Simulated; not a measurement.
# Band gap in an electric field: Ga₂Se₂ bilayer, AB

Runs of a Ga₂Se₂ bilayer, AB, by PBE; each point is a run of its own.

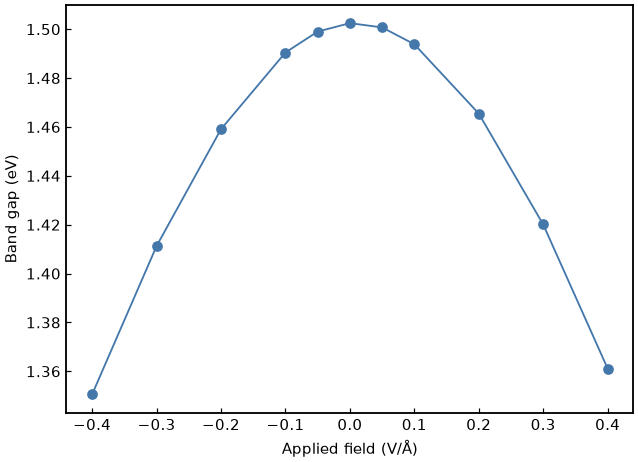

Without a field the gap is 1.50 eV; at -0.4 V/Å it is 1.35 eV.

Unless a measurement is named, the values are calculated.

Wall times in the study that this comes from, which may hold more runs than are used here (PBE-D3(BJ), GaSe, 8 atoms, k-mesh 12×12×1, cutoff 420 eV), all on 4 threads of Intel Xeon at 2.50GHz (Skylake/Cascade Lake), shared host:

| run | runs | wall time |
| --- | --- | --- |
| SCF, bands and DOS | 1 | 54 s |
| SCF and bands | 10 | 53 to 65 s each |
